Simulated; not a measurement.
**Geometry relaxation of WH₇**

System: WH₇, multiplicity 2.
Method: UKS LDA/def2-SVP.

The input holds or restrains some coordinates. It belongs to a series of runs on one base structure; here: pulled along the bonds that form and break, towards end A. Figures and captions count atoms from 1; the log counts them from 0 in places.

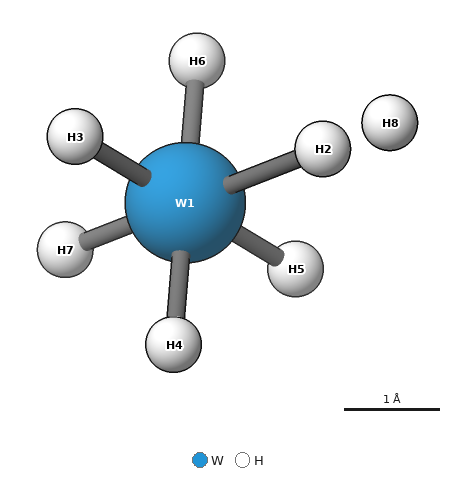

The input geometry (ball-and-stick view, seen at a tilt; atoms are numbered from 1 in the order of the input). Sticks mark near contacts. Bond lengths as drawn: H–W 1.72 to 1.97 Å.

### The input
```yaml
crystal:
  periodic: [false, false, false]
  atoms:
    - { symbol: W, position_ang: [0.0, 0.0, 0.0] }
    - { symbol: H, position_ang: [0.0, 0.0, 1.97] }
    - { symbol: H, position_ang: [1.72, 0.0, 0.0] }
    - { symbol: H, position_ang: [0.0, 1.72, 0.0] }
    - { symbol: H, position_ang: [-1.72, 0.0, 0.0] }
    - { symbol: H, position_ang: [0.0, -1.72, 0.0] }
    - { symbol: H, position_ang: [0.0, 0.0, -1.72] }
    - { symbol: H, position_ang: [0.0, 0.0, 2.93] }
magnetization:
  spin_polarized: true
  initial_magnetization: 1
basis:
  gaussian: { orbitals: def2-SVP }
hamiltonian:
  xc: lda
relax:
  f_tol: 0.15
  max_steps: 25
  restrain:
    - { distance: [1, 7], at: 1.86, k: 30.0 }
    - { distance: [0, 1], at: 1.72, k: 30.0 }
output:
  orbitals: {}
```

Machine: 1 thread of Intel Xeon (Sapphire Rapids), 64 GiB of memory available, shared host.

Run as:
```bash
dft run input.yaml --threads 1 --pin off --max-ram 2048MiB --backend cpu --events-out ev --progress --plain --runs-dir out
```

### Output
```
The last accepted step is kept in [file] (removed where the run ends without a failure and the disk answers)
Engine: dft, x86_64-unknown-linux-gnu
Functional definition: SPW92
  exchange = slater_x
  correlation = pw_c
713 factors; their error is unknown
mean field evaluation 1: about -1921.6904 eV, gradient 1.7e1 eV
mean field evaluation 2: about -1879.8138 eV, gradient 7.9e1 eV
mean field evaluation 4: about -1915.7460 eV, gradient 2.1e1 eV
mean field evaluation 8: about -1924.5543 eV, gradient 1.4e-1 eV
mean field evaluation 16: about -1924.5291 eV, gradient 6.7e-1 eV
mean field evaluation 32: about -1924.6015 eV, gradient 2.7e-4 eV
mean field evaluation 64: about -1919.3083 eV, gradient 2.0e1 eV
mean field evaluation 96: about -1923.5472 eV, gradient 7.3e0 eV
mean field evaluation 128: about -1924.3608 eV, gradient 3.7e-1 eV
mean field evaluation 160: about -1924.5737 eV, gradient 3.8e-2 eV
mean field evaluation 192: about -1924.2798 eV, gradient 5.6e-1 eV
mean field evaluation 224: about -1924.0552 eV, gradient 8.7e-1 eV
mean field evaluation 256: about -1924.1569 eV, gradient 2.8e0 eV
mean field evaluation 288: about -1923.6374 eV, gradient 1.3e0 eV
mean field evaluation 320: about -1924.5943 eV, gradient 2.9e-1 eV
mean field evaluation 352: about -1924.5622 eV, gradient 6.3e-1 eV
mean field evaluation 384: about -1924.3157 eV, gradient 3.2e-1 eV
mean field -1924.60145839 eV, -70.7277990541 hartree, gradient 2.1e-6 eV, S^2 1.646589; 21 other end points of the search recorded, 0 dependent functions left out
the calculation of the forces begins
reference -1924.60151592 eV, -70.7278011683 hartree; 11, 10 occupied and 56, 57 virtual orbitals, 713 factors
WARN: the results are in doubt because the forces break the atoms' symmetry
relax step   1: F+E_penalty+E_count = -1924.60145839 eV  Δ(F+E_penalty+E_count) = +0.000e0 eV  max|allowed force component| = 3.573e0 eV/Å  E_restraint = 13.08750000 eV  max|allowed force component, restraints' pulls added| = 3.107e1 eV/Å  Δτ_max = 0.0000 Å  (1847 SCF iters, accepted)
  distance H 1 - H 7 = 0.9600 Å
  distance W 0 - H 1 = 1.9700 Å
these checks for a lower state are left out or cut short: starts, cluster_reference, orbital_swaps, neighbouring_geometries, increment
713 factors; their error is unknown
mean field evaluation 416: about -1923.4308 eV, gradient 2.9e-1 eV
mean field -1923.43452189 eV, -70.6849149288 hartree, gradient 1.8e-6 eV, S^2 1.634194; 0 other end points of the search recorded, 0 dependent functions left out
[... from here on the field's lines of each further geometry are left out, up to the last ...]
relax step   2: F+E_penalty+E_count = -1923.43452189 eV  Δ(F+E_penalty+E_count) = +1.167e0 eV  max|allowed force component| = 5.013e0 eV/Å  E_restraint = 4.43978385 eV  max|allowed force component, restraints' pulls added| = 1.349e1 eV/Å  Δτ_max = 0.1949 Å  (77 SCF iters, accepted)
relax step   3: F+E_penalty+E_count = -1923.94136827 eV  Δ(F+E_penalty+E_count) = -5.068e-1 eV  max|allowed force component| = 4.464e0 eV/Å  E_restraint = 0.49751268 eV  max|allowed force component, restraints' pulls added| = 3.042e0 eV/Å  Δτ_max = 0.1916 Å  (66 SCF iters, accepted)
relax step   4: F+E_penalty+E_count = -1925.42208941 eV  Δ(F+E_penalty+E_count) = -1.481e0 eV  max|allowed force component| = 2.109e0 eV/Å  E_restraint = 0.10742926 eV  max|allowed force component, restraints' pulls added| = 2.735e0 eV/Å  Δτ_max = 0.1948 Å  (49 SCF iters, accepted)
relax step   5: F+E_penalty+E_count = -1926.71245056 eV  Δ(F+E_penalty+E_count) = -1.290e0 eV  max|allowed force component| = 1.800e0 eV/Å  E_restraint = 0.07751026 eV  max|allowed force component, restraints' pulls added| = 2.931e0 eV/Å  Δτ_max = 0.1950 Å  (44 SCF iters, accepted)
relax step   6: F+E_penalty+E_count = -1927.50471950 eV  Δ(F+E_penalty+E_count) = -7.923e-1 eV  max|allowed force component| = 1.111e0 eV/Å  E_restraint = 0.02114760 eV  max|allowed force component, restraints' pulls added| = 1.396e0 eV/Å  Δτ_max = 0.2000 Å  (38 SCF iters, accepted)
relax step   7: F+E_penalty+E_count = -1927.92245225 eV  Δ(F+E_penalty+E_count) = -4.177e-1 eV  max|allowed force component| = 6.689e-1 eV/Å  E_restraint = 0.00277300 eV  max|allowed force component, restraints' pulls added| = 6.689e-1 eV/Å  Δτ_max = 0.1929 Å  (37 SCF iters, accepted)
relax step   8: F+E_penalty+E_count = -1928.04998794 eV  Δ(F+E_penalty+E_count) = -1.275e-1 eV  max|allowed force component| = 4.414e-1 eV/Å  E_restraint = 0.00807155 eV  max|allowed force component, restraints' pulls added| = 2.287e-1 eV/Å  Δτ_max = 0.1503 Å  (36 SCF iters, accepted)
relax step   9: F+E_penalty+E_count = -1928.06665062 eV  Δ(F+E_penalty+E_count) = -1.666e-2 eV  max|allowed force component| = 4.678e-1 eV/Å  E_restraint = 0.01177596 eV  max|allowed force component, restraints' pulls added| = 1.614e-1 eV/Å  Δτ_max = 0.0956 Å  (31 SCF iters, accepted)
relax step  10: F+E_penalty+E_count = -1928.06462598 eV  Δ(F+E_penalty+E_count) = +2.025e-3 eV  max|allowed force component| = 6.530e-1 eV/Å  E_restraint = 0.01110630 eV  max|allowed force component, restraints' pulls added| = 1.213e0 eV/Å  Δτ_max = 0.1960 Å  (36 SCF iters, rejected (line search))
the calculation of the forces begins
reference -1928.07704345 eV, -70.8555244493 hartree; 11, 10 occupied and 56, 57 virtual orbitals, 713 factors
relax step  11: F+E_penalty+E_count = -1928.07699530 eV  Δ(F+E_penalty+E_count) = -1.034e-2 eV  max|allowed force component| = 5.035e-1 eV/Å  E_restraint = 0.00928678 eV  max|allowed force component, restraints' pulls added| = 8.128e-2 eV/Å  Δτ_max = 0.0976 Å  (31 SCF iters, accepted)
  distance H 1 - H 7 = 1.8439 Å
  distance W 0 - H 1 = 1.7010 Å
713 factors; their error is unknown
mean field evaluation 512: about -1928.0770 eV, gradient 2.2e-5 eV
```

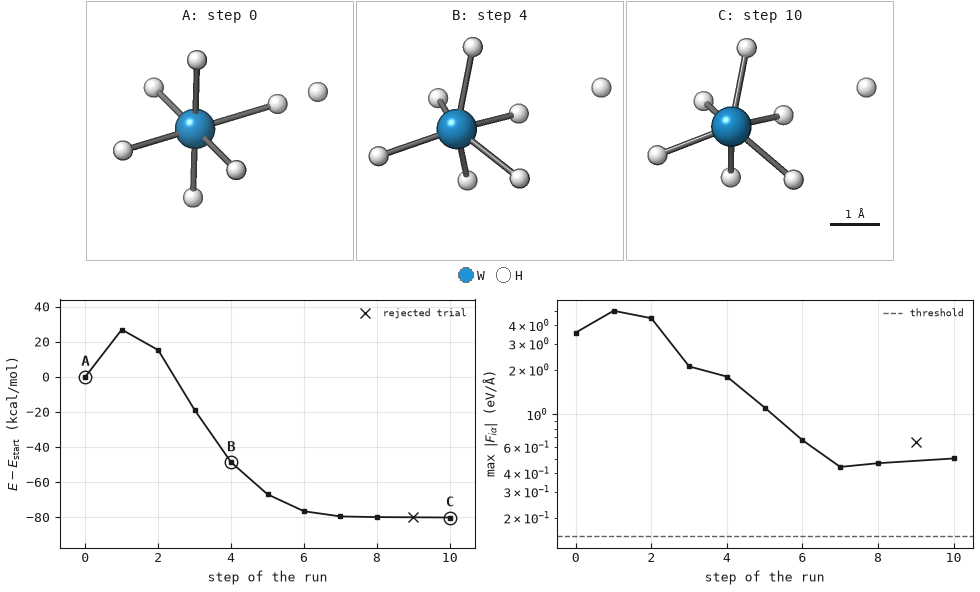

Frames of the restrained relaxation (ball-and-stick view, seen at a tilt) above the curves, on which the letters mark them (the first geometry is step 0 here and step 1 in the log).

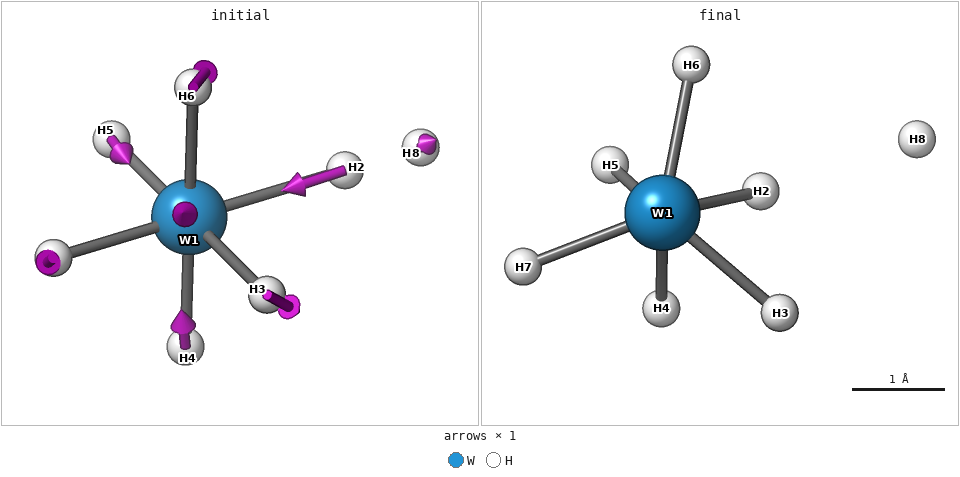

Before (left) and after (right) the restrained relaxation, at one scale (ball-and-stick view, seen at a tilt). The pink arrows give the displacements, at true length. After 10 geometry steps the energy has fallen by 80.1 kcal/mol. The largest force component goes from 3.6 to 0.5 eV/Å. The line search rejected the trial step at point 9 (counted from 0) and went back. The largest move after the best rigid fit is that of H2, 0.76 Å. By element the largest moves are H 0.76 Å, W 0.65 Å. Among the contacts that change: W1–H2 1.970 → 1.701 Å, W1–H4 1.720 → 1.656 Å, W1–H3 1.720 → 1.694 Å. Among the angles that change: H2–W1–H7 180.0° → 116.3°, H3–W1–H5 180.0° → 116.9°, H2–W1–H4 90.0° → 60.4°. (Atoms are counted from 1 in the order of the input.)

```
mean field -1928.07699530 eV, -70.8555226798 hartree, gradient 2.2e-5 eV, S^2 0.754042; 1 other end points of the search recorded, 0 dependent functions left out
the calculation of the forces begins
reference -1928.07704345 eV, -70.8555244493 hartree; 11, 10 occupied and 56, 57 virtual orbitals, 713 factors
Total energy: -1928.07704345 eV, -70.8555244493 hartree
Atom 0 at     0.403174    -0.403174    -0.315550 Å, force    -0.138720     0.138720     0.503515 eV/Å
Atom 1 at    -0.115712     0.115711     1.219021 Å, force     0.170348    -0.170348     0.024841 eV/Å
Atom 2 at     1.553906     0.505089     0.533669 Å, force    -0.013710     0.008646     0.009700 eV/Å
Atom 3 at     0.004569     1.186811    -0.080337 Å, force     0.018935    -0.026078    -0.017378 eV/Å
Atom 4 at    -1.186811    -0.004569    -0.080337 Å, force     0.026078    -0.018935    -0.017377 eV/Å
Atom 5 at    -0.505089    -1.553906     0.533669 Å, force    -0.008646     0.013710     0.009700 eV/Å
Atom 6 at    -0.335737     0.335737    -1.644482 Å, force    -0.016685     0.016685    -0.023862 eV/Å
Atom 7 at     0.181699    -0.181699     3.014348 Å, force    -0.037599     0.037599    -0.489139 eV/Å
Dipole moment:     0.433313    -0.433313    -0.369718 e Å
```

### Trajectory as extended XYZ (Å, eV, eV/Å), 11 frames, from step=1 to step=11
```
8
Properties=species:S:1:pos:R:3:forces:R:3 step=1 energy=-1924.60146
W     0.0000    0.0000    0.0000    1.0377  -1.0377  -3.5732
H     0.0000    0.0000    1.9700    0.0038  -0.0038   3.4277
H     1.7200    0.0000    0.0000    1.5889   0.2932   0.7422
H     0.0000    1.7200    0.0000   -0.7851   1.5737   0.7559
H    -1.7200    0.0000    0.0000   -1.5737   0.7851   0.7559
H     0.0000   -1.7200    0.0000   -0.2932  -1.5889   0.7422
H     0.0000    0.0000   -1.7200    0.0203  -0.0203   0.2238
H     0.0000    0.0000    2.9300    0.0013  -0.0013  -3.0747
8
Properties=species:S:1:pos:R:3:forces:R:3 step=2 energy=-1923.43452
W     0.0138   -0.0138   -0.0230    1.5101  -1.5100  -4.5437
H     0.0001   -0.0001    1.7751   -0.0484   0.0484   5.0128
H     1.7462    0.0049    0.0126    1.1902   0.7321   0.9598
H    -0.0134    1.7424    0.0128   -1.0131   0.9178   0.9706
H    -1.7424    0.0134    0.0128   -0.9178   1.0131   0.9706
H    -0.0049   -1.7462    0.0126   -0.7321  -1.1902   0.9598
H     0.0005   -0.0005   -1.7195   -0.0020   0.0020  -0.5203
H     0.0000    0.0000    3.0967    0.0132  -0.0132  -3.8096
8
Properties=species:S:1:pos:R:3:forces:R:3 step=3 energy=-1923.94137
W     0.0891   -0.0891   -0.1799    1.8672  -1.8672  -4.4642
H     0.0005   -0.0005    1.5835   -0.7363   0.7363   3.6613
H     1.8147    0.0742    0.0825   -0.1847   0.9578   1.3750
H    -0.0906    1.7432    0.0830   -0.6770  -1.2006   1.1966
H    -1.7432    0.0906    0.0830    1.2006   0.6770   1.1966
H    -0.0742   -1.8147    0.0825   -0.9578   0.1847   1.3750
H     0.0027   -0.0027   -1.8223   -0.5937   0.5937  -1.7982
H     0.0009   -0.0009    3.2678    0.0817  -0.0817  -2.5422
8
Properties=species:S:1:pos:R:3:forces:R:3 step=4 energy=-1925.42209
W     0.1810   -0.1810   -0.3249    0.9208  -0.9208   0.2987
H    -0.0509    0.0509    1.4476   -0.6542   0.6542   1.0321
H     1.8220    0.1460    0.1887   -0.6968   0.6144   0.6217
H    -0.1304    1.6369    0.1691   -0.0938  -2.1089   0.1160
H    -1.6369    0.1304    0.1691    2.1089   0.0938   0.1160
H    -0.1460   -1.8220    0.1887   -0.6144   0.6968   0.6217
H    -0.0464    0.0464   -1.9457   -1.0020   1.0020  -1.5369
H     0.0075   -0.0075    3.2873    0.0315  -0.0315  -1.2692
8
Properties=species:S:1:pos:R:3:forces:R:3 step=5 energy=-1926.71245
W     0.2669   -0.2669   -0.3536    0.0031  -0.0031   1.2605
H    -0.1089    0.1089    1.3435   -0.1974   0.1974  -0.2045
H     1.8184    0.2366    0.2764   -0.7045   0.3889   0.1981
H    -0.1582    1.4444    0.1833    0.2278  -1.7998  -0.3835
H    -1.4444    0.1582    0.1833    1.7998  -0.2278  -0.3835
H    -0.2366   -1.8184    0.2764   -0.3889   0.7045   0.1981
H    -0.1511    0.1511   -1.9669   -0.7439   0.7439  -0.0140
H     0.0139   -0.0139    3.2375    0.0041  -0.0041  -0.6713
8
Properties=species:S:1:pos:R:3:forces:R:3 step=6 energy=-1927.50472
W     0.3356   -0.3356   -0.3502   -0.4240   0.4240   0.6463
H    -0.0285    0.0285    1.3183   -0.1570   0.1570  -0.3868
H     1.7650    0.3475    0.3585   -0.5489   0.1354   0.0853
H    -0.1782    1.2918    0.0744    0.4952  -1.1110  -0.2080
H    -1.2918    0.1782    0.0744    1.1110  -0.4952  -0.2080
H    -0.3475   -1.7650    0.3585   -0.1354   0.5489   0.0853
H    -0.2698    0.2698   -1.8581   -0.3548   0.3548   0.4749
H     0.0152   -0.0152    3.2042    0.0138  -0.0138  -0.4888
8
Properties=species:S:1:pos:R:3:forces:R:3 step=7 energy=-1927.92245
W     0.3841   -0.3841   -0.3574   -0.4766   0.4766   0.2385
H    -0.0248    0.0248    1.2488    0.0493  -0.0493  -0.0580
H     1.7016    0.4264    0.4271   -0.4696  -0.1200  -0.0968
H    -0.0835    1.1832    0.0316    0.3119  -0.2814  -0.1098
H    -1.1832    0.0835    0.0316    0.2814  -0.3119  -0.1098
H    -0.4264   -1.7016    0.4271    0.1200   0.4696  -0.0968
H    -0.3782    0.3782   -1.7410    0.1693  -0.1693   0.6689
H     0.0105   -0.0105    3.1121    0.0143  -0.0143  -0.4362
8
Properties=species:S:1:pos:R:3:forces:R:3 step=8 energy=-1928.04999
W     0.4030   -0.4030   -0.3756    0.0941  -0.0941   0.3696
H    -0.0242    0.0242    1.2158    0.1127  -0.1127  -0.0148
H     1.5654    0.4578    0.4825    0.1349   0.0827   0.0418
H     0.0476    1.1663   -0.0386   -0.1010   0.1485   0.0107
H    -1.1663   -0.0476   -0.0386   -0.1485   0.1010   0.0107
H    -0.4578   -1.5654    0.4825   -0.0827  -0.1349   0.0418
H    -0.4163    0.4163   -1.6061   -0.0134   0.0134  -0.0185
H     0.0486   -0.0486    3.0581    0.0038  -0.0038  -0.4414
8
Properties=species:S:1:pos:R:3:forces:R:3 step=9 energy=-1928.06665
W     0.4021   -0.4021   -0.3455   -0.0072   0.0072   0.4595
H    -0.0726    0.0726    1.2162    0.1405  -0.1405   0.0382
H     1.5646    0.4779    0.5049    0.0561   0.0582   0.0327
H     0.0181    1.1774   -0.0542   -0.0183   0.0439  -0.0202
H    -1.1774   -0.0181   -0.0542   -0.0439   0.0183  -0.0202
H    -0.4779   -1.5646    0.5049   -0.0582  -0.0561   0.0327
H    -0.3715    0.3715   -1.6297   -0.0518   0.0518  -0.0549
H     0.1146   -0.1146    3.0376   -0.0172   0.0172  -0.4678
8
Properties=species:S:1:pos:R:3:forces:R:3 step=10 energy=-1928.06463 accepted=F
W     0.4043   -0.4043   -0.2868   -0.4253   0.4253   0.6530
H    -0.1725    0.1725    1.2168    0.2752  -0.2752  -0.1165
H     1.5499    0.5265    0.5572   -0.0834  -0.0289   0.0015
H    -0.0110    1.1974   -0.1043    0.0857  -0.1487  -0.0321
H    -1.1974    0.0110   -0.1043    0.1487  -0.0857  -0.0321
H    -0.5265   -1.5499    0.5572    0.0289   0.0834   0.0015
H    -0.2980    0.2980   -1.6603    0.0243  -0.0243   0.0111
H     0.2512   -0.2512    3.0046   -0.0542   0.0542  -0.4865
8
Properties=species:S:1:pos:R:3:forces:R:3 step=11 energy=-1928.07699
W     0.4032   -0.4032   -0.3155   -0.1387   0.1387   0.5035
H    -0.1157    0.1157    1.2190    0.1703  -0.1703   0.0248
H     1.5539    0.5051    0.5337   -0.0137   0.0086   0.0097
H     0.0046    1.1868   -0.0803    0.0189  -0.0261  -0.0174
H    -1.1868   -0.0046   -0.0803    0.0261  -0.0189  -0.0174
H    -0.5051   -1.5539    0.5337   -0.0086   0.0137   0.0097
H    -0.3357    0.3357   -1.6445   -0.0167   0.0167  -0.0239
H     0.1817   -0.1817    3.0143   -0.0376   0.0376  -0.4891
```

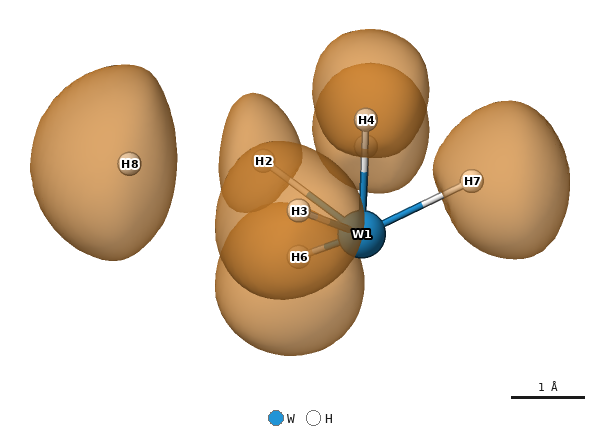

Isosurface of the ELF at 0.75 (orange), seen from the side. Only the valence region is drawn (cores and ρ < 0.01 e/Å³ removed). Along the contacts the grid gives the following. W–H (1.66 Å): the ELF climbs to about 1 towards the hydrogen, as it does in any bond to H.

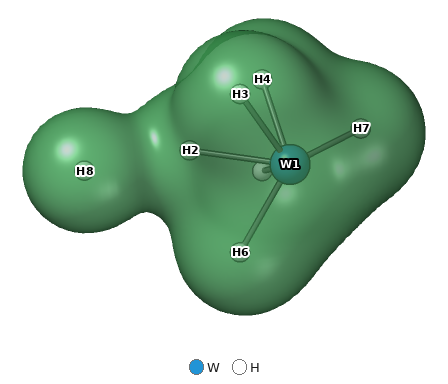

Isosurface of the electron density at 0.05 e/Å³ (green), seen at a tilt. At this value the surface is in one piece. On the grid the lowest density along these lines, outside the cores, is 0.15 e/Å³ (H···H, 1.84 Å) and 0.97 e/Å³ (W–H, 1.66 Å).

### Results in brief

| quantity | value |
| --- | --- |
| outcome | converged under the restraints of the input |
| total energy | −1928.0770 eV |
| mean-field energy | −1928.0770 eV |
| ⟨S²⟩ | 0.754 |
| largest force (length of the vector) at the end, held atoms and coordinates included | 0.540 eV/Å |
| wall time | 33 s |
| peak memory | 0.17 GiB |
